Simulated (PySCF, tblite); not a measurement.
# C₇H₆BFO₂: geometry, infrared bands and NMR shifts

Wanted: the infrared bands and NMR shifts of C₇H₆BFO₂ (`CB1Oc2ccc(F)cc2O1`), by calculation.

Programs: tblite 0.8.0 and PySCF 2.14.0, with density-fitted response routines of our own. Each step states its level of theory. These are calculated values for one molecule in the gas phase, unless marked as measured. Atoms are numbered from 0 throughout.

## Step 1: The molecule as given

17 atoms, charge 0, multiplicity 1; geometry from: force field or distance geometry start.

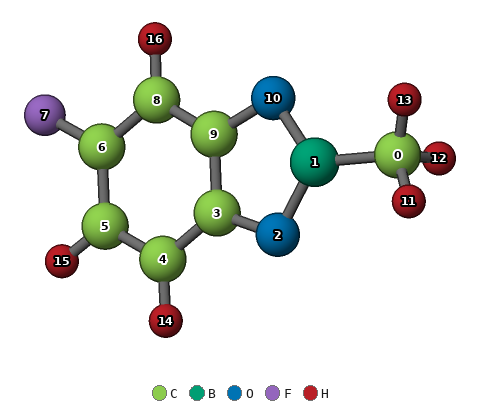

The starting geometry (carbon green, boron teal, oxygen blue, fluorine purple, hydrogen red), atoms numbered.

## Step 2: Relaxing the molecule with GFN2-xTB

The job: settings as JSON, then the geometry in Å.

```
{"job": {"kind": "relax", "xc": "GFN2-xTB", "basis": "xTB"}, "charge": 0, "multiplicity": 1}
C     -3.438800    -0.114500    -0.165400
B     -1.904600     0.064500     0.123100
O     -1.047600     1.115200    -0.475900
C      0.231800     0.669100    -0.258000
C      1.415300     1.304700    -0.595700
C      2.630200     0.680100    -0.292500
C      2.649300    -0.565600     0.360800
F      3.837000    -1.158000     0.664800
C      1.447100    -1.204900     0.711700
C      0.240900    -0.563800     0.396200
O     -1.037800    -1.034300     0.645800
H     -3.934700     0.883000    -0.199900
H     -3.586200    -0.622300    -1.129400
H     -3.910400    -0.718600     0.635900
H      1.393800     2.272700    -1.104400
H      3.565700     1.162500    -0.541500
H      1.441900    -2.157700     1.214600
```

Launch:

```
> OMP_NUM_THREADS=1 python probes_run.py task.json out
```

The driver reads the jobs from task.json and runs them one after another.

Standard output:

```text
step      E/eV     max force
  0    -876.79890    3.078
  1    -877.10885    1.506
  2    -877.22084    0.996
  3    -877.24672    0.372
  4    -877.26353    0.432
  5    -877.27145    0.368
  6    -877.27812    0.177
  7    -877.28192    0.169
  8    -877.28589    0.265
  9    -877.28873    0.222
 10    -877.29032    0.103
 11    -877.29127    0.105
 12    -877.29230    0.162
 13    -877.29344    0.164
 14    -877.29435    0.086
 15    -877.29498    0.072
 16    -877.29560    0.093
 17    -877.29640    0.141
 18    -877.29724    0.130
 19    -877.29798    0.079
 20    -877.29862    0.064
 21    -877.29931    0.089
 22    -877.30004    0.098
 23    -877.30073    0.077
 24    -877.30139    0.076
 25    -877.30210    0.104
 26    -877.30279    0.103
 27    -877.30331    0.058
 28    -877.30364    0.049
 29    -877.30393    0.052
 30    -877.30436    0.093
 31    -877.30497    0.108
 32    -877.30557    0.078
 33    -877.30598    0.038
 34    -877.30625    0.040
 35    -877.30646    0.043
 36    -877.30666    0.040
 37    -877.30677    0.022
 38    -877.30683    0.019
 39    -877.30687    0.018
 40    -877.30692    0.018
 41    -877.30699    0.015
 42    -877.30704    0.017
 43    -877.30706    0.013
 44    -877.30708    0.008
```

Relaxation path: (not every step is listed)

```
step  energy from step 0 (eV)  largest force (eV/Å)
   0                   0.0000                3.0784
   1                  -0.3099                1.5055
   2                  -0.4219                0.9961
   3                  -0.4478                0.3725
   4                  -0.4646                0.4325
   5                  -0.4725                0.3682
   6                  -0.4792                0.1773
   7                  -0.4830                0.1688
   8                  -0.4870                0.2652
  11                  -0.4924                0.1050
  14                  -0.4955                0.0861
  17                  -0.4975                0.1413
  20                  -0.4997                0.0636
  23                  -0.5018                0.0775
  26                  -0.5039                0.1034
  29                  -0.5050                0.0519
  32                  -0.5067                0.0778
  35                  -0.5076                0.0431
  38                  -0.5079                0.0186
  39                  -0.5080                0.0184
  40                  -0.5080                0.0176
  41                  -0.5081                0.0154
  42                  -0.5081                0.0167
  43                  -0.5082                0.0134
  44                  -0.5082                0.0078
```

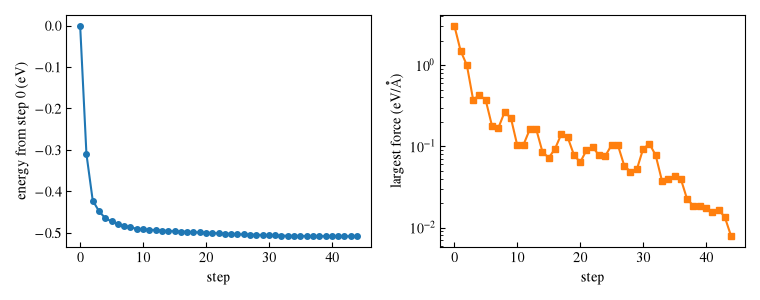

Energy and force, step by step.

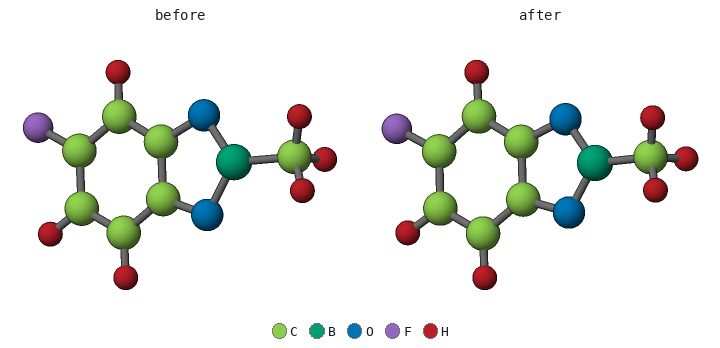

The geometry before (left) and after (right).

Close pairs (by a distance rule), those that changed most:

| bond | before (Å) | after (Å) | change (Å) |
| --- | --- | --- | --- |
| B1–O10 | 1.494 | 1.386 | -0.108 |
| B1–O2 | 1.482 | 1.382 | -0.100 |
| C9–O10 | 1.385 | 1.353 | -0.032 |
| C0–H11 | 1.115 | 1.086 | -0.029 |
| C0–H13 | 1.109 | 1.086 | -0.023 |
| C8–C9 | 1.402 | 1.380 | -0.022 |
| C5–C6 | 1.407 | 1.387 | -0.020 |
| C6–C8 | 1.406 | 1.386 | -0.020 |

The final coordinates are the input of the step that follows.

## Step 3: Harmonic vibrations with GFN2-xTB

The job: settings as JSON, then the geometry in Å.

```
{"job": {"kind": "ir", "xc": "GFN2-xTB", "basis": "xTB"}, "charge": 0, "multiplicity": 1}
C     -3.400214    -0.088064    -0.118379
B     -1.828310    -0.037408    -0.055638
O     -1.049440     0.989607    -0.555048
C      0.238854     0.638168    -0.314923
C      1.407247     1.309932    -0.612497
C      2.598295     0.703135    -0.243417
C      2.587477    -0.526966     0.396472
F      3.770835    -1.079705     0.737414
C      1.427678    -1.220281     0.706770
C      0.249402    -0.605712     0.334075
O     -1.027329    -1.024229     0.496435
H     -3.831331     0.908187    -0.108973
H     -3.730990    -0.572235    -1.034699
H     -3.812954    -0.653952     0.711023
H      1.394045     2.266047    -1.108507
H      3.543955     1.178696    -0.447340
H      1.455783    -2.173190     1.207323
```

Standard output:

```text
mode    cm-1     km/mol
  1      35.5      0.27
  2      96.2      0.10
  3     181.2      2.57
  4     187.3      0.18
  5     257.4      0.66
  6     338.8      4.77
  7     370.0      2.15
  8     403.6      0.37
  9     406.5      0.56
 10     443.9      2.99
 11     550.3     13.40
 12     556.5      5.89
 13     589.1      1.15
 14     621.9      2.93
 15     702.1      0.83
 16     751.1     18.57
 17     821.7     66.68
 18     841.8      3.72
 19     849.0      2.20
 20     852.1     23.59
 21     861.2      2.26
 22     894.6     86.56
 23     897.6      9.73
 24     964.5     55.76
 25    1043.9     77.44
 26    1116.7     83.25
 27    1126.9     92.83
 28    1198.5    124.01
 29    1216.8     60.66
 30    1255.5    229.18
 31    1295.8    164.38
 32    1366.3     13.82
 33    1388.0     68.59
 34    1439.5    140.27
 35    1460.9     92.71
 36    1474.9      3.87
 37    1479.3      4.15
 38    1596.7     19.52
 39    1607.5     29.03
 40    3028.3     13.93
 41    3059.7      7.08
 42    3061.5     19.18
 43    3113.9      4.24
 44    3123.0      8.39
 45    3128.9      1.87
```

Which atoms move in the most intense modes:

```
cm⁻¹  km/mol                                 atoms
 895    86.6  H12 33 %, B1 20 %, C0 16 %, H13 11 %
1117    83.2                    H16 34 %, H15 22 %
1127    92.8          H14 31 %, H15 21 %, H16 13 %
1198   124.0   C3 18 %, C9 17 %, H14 12 %, O2 12 %
1256   229.2                               B1 66 %
1296   164.4    C9 15 %, C6 15 %, C4 13 %, C3 13 %
1440   140.3    C9 25 %, C4 21 %, C3 17 %, C8 13 %
1461    92.7    C6 29 %, C9 16 %, C5 14 %, C8 13 %
```

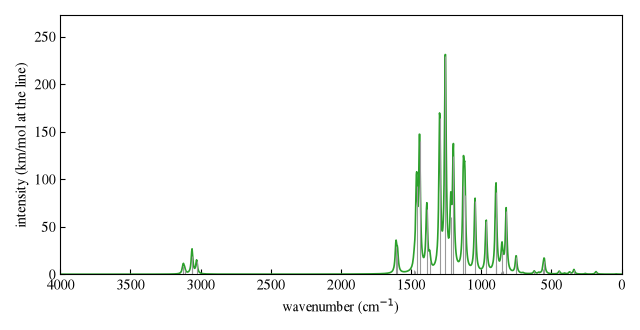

The infrared spectrum from these modes, unscaled. Lines are broadened to a width of 14 cm⁻¹ (Lorentzian).

## Step 4: Nuclear shieldings: PBE0/pcSseg-1

The job, as its differences from that of step 3:

```diff
@@ -1,2 +1,2 @@
-{"job": {"kind": "ir", "xc": "GFN2-xTB", "basis": "xTB"}, "charge": 0, "multiplicity": 1}
+{"job": {"kind": "nmr", "xc": "PBE0", "basis": "pcSseg-1"}, "charge": 0, "multiplicity": 1}
 C     -3.400214    -0.088064    -0.118379
```

Level: GIAO PBE0/pcSseg-1 NMR shielding, non-relativistic, gas phase.

Standard output:

```text
coarse grid: 15672 points
cycle   1  E = -544.7280192305  dE =  2.296e+00  |g| = 8.288e-01  |ddm| = 4.187e+00
cycle   2  E = -544.6233258348  dE =  1.047e-01  |g| = 1.153e+00  |ddm| = 1.425e+00
cycle   3  E = -544.8499357541  dE = -2.266e-01  |g| = 1.268e-01  |ddm| = 9.071e-01
cycle   4  E = -544.8531126298  dE = -3.177e-03  |g| = 3.998e-02  |ddm| = 1.254e-01
cycle   5  E = -544.8534446000  dE = -3.320e-04  |g| = 1.544e-02  |ddm| = 4.411e-02
cycle   6  E = -544.8535002743  dE = -5.567e-05  |g| = 4.587e-03  |ddm| = 1.762e-02
cycle   7  E = -544.8535050138  dE = -4.739e-06  |g| = 1.318e-03  |ddm| = 4.917e-03
final grid: 155920 points
cycle   8  E = -544.9411731782  dE = -3.901e-05  |g| = 1.220e-02  |ddm| = 4.156e-02
cycle   9  E = -544.9411377436  dE =  3.543e-05  |g| = 1.868e-02  |ddm| = 2.176e-02
cycle  10  E = -544.9412016374  dE = -6.389e-05  |g| = 1.287e-03  |ddm| = 1.365e-02
cycle  11  E = -544.9412019947  dE = -3.573e-07  |g| = 2.912e-04  |ddm| = 1.253e-03
cycle  12  E = -544.9412020093  dE = -1.462e-08  |g| = 1.679e-04  |ddm| = 3.987e-04
cycle  13  E = -544.9412020163  dE = -7.003e-09  |g| = 3.293e-05  |ddm| = 1.708e-04
cycle  14  E = -544.9412020166  dE = -2.515e-10  |g| = 8.046e-06  |ddm| = 3.233e-05
converged SCF energy = -544.9412020166

GIAO shielding tensors (ppm)
atom      isotropic    diamagn.    paramagn.     s11        s22        s33       span
  0 C      191.851     252.864     -61.014    185.211    191.258    199.082     13.871
  1 B       66.364     198.243    -131.879     36.873     79.683     82.537     45.664
  2 O      119.213     395.496    -276.283    -16.100     94.166    279.573    295.672
  3 C       34.730     257.882    -223.151    -39.347     31.392    112.145    151.492
  4 C       69.898     254.966    -185.068     -8.865     43.579    174.980    183.846
  5 C       72.731     256.937    -184.206     -9.054     59.042    168.205    177.259
  6 C       19.146     256.169    -237.023    -61.732     34.645     84.526    146.259
  7 F      293.782     479.229    -185.447    219.494    309.220    352.632    133.138
  8 C       80.767     253.703    -172.936     21.525     56.881    163.895    142.370
  9 C       30.044     258.732    -228.688    -44.051     22.727    111.457    155.509
 10 O      113.919     395.536    -281.616    -17.067     84.193    274.632    291.699
 11 H       30.891      29.313       1.578     25.769     29.112     37.791     12.023
 12 H       30.975      29.054       1.921     27.308     27.672     37.945     10.637
 13 H       30.890      29.329       1.561     25.767     29.148     37.753     11.986
 14 H       24.263      31.183      -6.919     20.054     25.570     27.167      7.113
 15 H       24.553      28.527      -3.974     20.517     25.992     27.148      6.631
 16 H       24.429      30.019      -5.590     20.026     25.713     27.547      7.521
```

Wall time 48 s (1 thread of Arm Neoverse V1, shared host); peak memory 0.95 GiB.

The references, computed at this level on geometries of the same kind, shield at (ppm): ¹H TMS 31.72, ¹³C TMS 186.9, ¹⁹F CFCl3 170.9, ¹⁷O H2O 336.1, ¹¹B BF3·OEt2 100.1. Their shielding less the atom's gives the shift. The references are single molecules in the gas phase, so shifts against H2O, NH3, PH3, H3PO4 or CFCl3 are not on the usual liquid scales and can be off by tens of ppm. Atoms listed in one row are averaged.

| atoms | environment | σ (ppm) | δ (ppm) | δ scaled to CDCl3 |
| --- | --- | --- | --- | --- |
| C6 | aromatic carbon bearing fluorine | 19.1 | 167.8 | 161.8 |
| C9 | aromatic carbon bearing oxygen | 30.0 | 156.9 | 151.2 |
| C3 | aromatic carbon bearing oxygen | 34.7 | 152.2 | 146.6 |
| C4 | aromatic CH | 69.9 | 117.0 | 112.3 |
| C5 | aromatic CH | 72.7 | 114.2 | 109.5 |
| C8 | aromatic CH | 80.8 | 106.2 | 101.7 |
| C0 | methyl carbon bonded to B | 191.9 | -4.9 | -6.7 |
| H14 | hydrogen on an aromatic CH | 24.26 | 7.45 | 7.13 |
| H16 | hydrogen on an aromatic CH | 24.43 | 7.29 | 6.98 |
| H15 | hydrogen on an aromatic CH | 24.55 | 7.16 | 6.86 |
| H11, H12, H13 | hydrogen on a methyl carbon bonded to B | 30.92 | 0.80 | 0.86 |
| B1 | boron bonded to C, 2 O, in a 5-membered ring | 66.4 | 33.7 | – |
| O10 | oxygen bonded to C, B, in a 5-membered ring | 113.9 | 222.2 | – |
| O2 | oxygen bonded to C, B, in a 5-membered ring | 119.2 | 216.9 | – |
| F7 | aryl fluorine | 293.8 | -122.8 | – |

The scaled column applies a straight-line fit of computed shieldings to shifts measured in CDCl3, and one for carbons that bear F (root-mean-square error 0.16 ppm for H, 1.9 ppm for C).

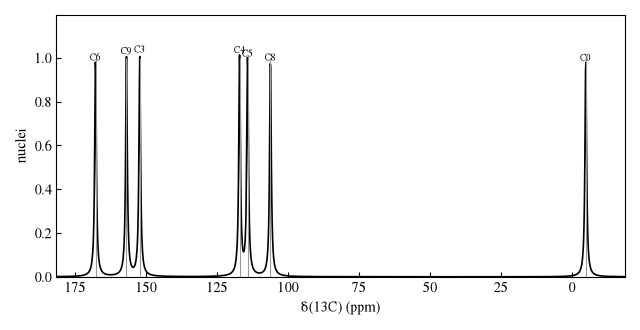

¹³C lines at the computed shifts, without couplings. Lines are broadened to a width of 0.69 ppm (Lorentzian).

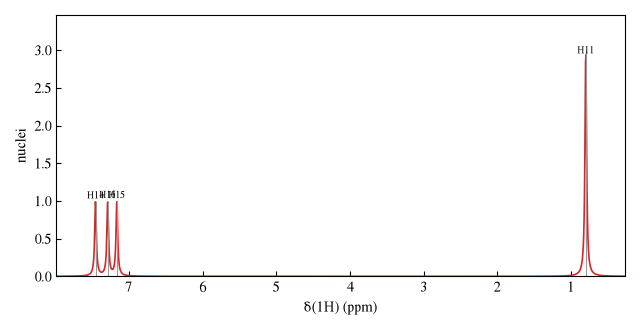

¹H lines at the computed shifts, without couplings. Lines are broadened to a width of 0.03 ppm (Lorentzian).

The run also stored atomic charges by several schemes (e):

```
atoms  Mulliken    IAO  Hirshfeld  ESP fit
   C0     -0.53  -0.60      -0.19    -0.77
   B1      0.57   0.52       0.26     0.80
   O2     -0.45  -0.35      -0.15    -0.44
   C3      0.19   0.15       0.05     0.18
   C4     -0.06  -0.17      -0.05    -0.23
   C5     -0.15  -0.20      -0.07    -0.38
   C6      0.34   0.29       0.08     0.36
   F7     -0.29  -0.27      -0.09    -0.19
   C8     -0.13  -0.22      -0.08    -0.48
   C9      0.21   0.17       0.06     0.35
  O10     -0.45  -0.35      -0.15    -0.46
```

ESP fit charges:

C0 -0.77; B1 0.80; O2 -0.44; C3 0.18; C4 -0.23; C5 -0.38; C6 0.36; F7 -0.19; C8 -0.48; C9 0.35; O10 -0.46; H11 0.19; H12 0.19; H13 0.19; H14 0.21; H15 0.22; H16 0.25

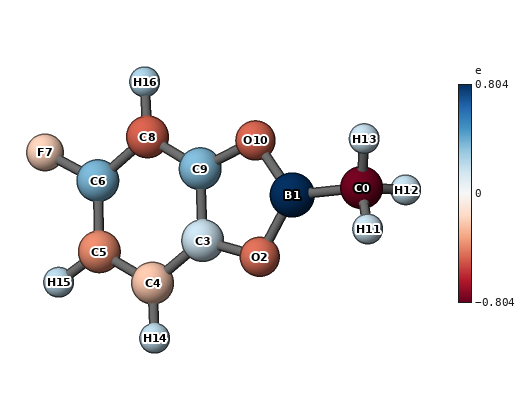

ESP fit charges, as colours on the atoms.

Mayer bond orders: C0–B1 1.08, B1–O2 1.16, O2–C3 0.89, C3–C4 1.44, C4–C5 1.40, C5–C6 1.45, C6–F7 0.87, C6–C8 1.41, C8–C9 1.40, C9–O10 0.90, O10–B1 1.14, C9–C3 1.34.

Ring of atoms B1, O2, C3, C9, O10: NICS(0) -5.8, NICS(1) -5.4, NICS(1)zz -11.1 ppm (means of both faces).

Ring of atoms C3, C4, C5, C6, C8, C9: NICS(0) -12.3, NICS(1) -11.6, NICS(1)zz -27.3 ppm (means of both faces).

## Step 5: Summary of results

```
                                                              quantity                                               value
                             strongest single infrared mode (GFN2-xTB)                               1256 cm⁻¹, 229 km/mol
                                          zero-point energy (GFN2-xTB)                                       74.4 kcal/mol
                                ¹³C shifts against TMS (PBE0/pcSseg-1)  167.8, 156.9, 152.2, 117.0, 114.2, 106.2, -4.9 ppm
¹H shifts against TMS (PBE0/pcSseg-1, means over atoms taken as alike)                          7.45, 7.29, 7.16, 0.80 ppm
                           ¹¹B shifts against BF3·OEt2 (PBE0/pcSseg-1)                                            33.7 ppm
                                ¹⁷O shifts against H2O (PBE0/pcSseg-1)                                    222.2, 216.9 ppm
                              ¹⁹F shifts against CFCl3 (PBE0/pcSseg-1)                                          -122.8 ppm
```

In words: The optimisation took 44 steps and gained 0.508 eV; among the close pairs (by a distance rule), B1–O10 changed most, from 1.494 to 1.386 Å. All 45 modes are real, so the xTB geometry is a minimum. The strongest single mode, at 1256 cm⁻¹, moves mainly B1. Unscaled tight-binding wavenumbers are off by several per cent, some by more. Its intensities can rank the bands wrongly. NICS(1)zz of -27 ppm above the planar ring from C3 marks a diatropic (aromatic) ring current.
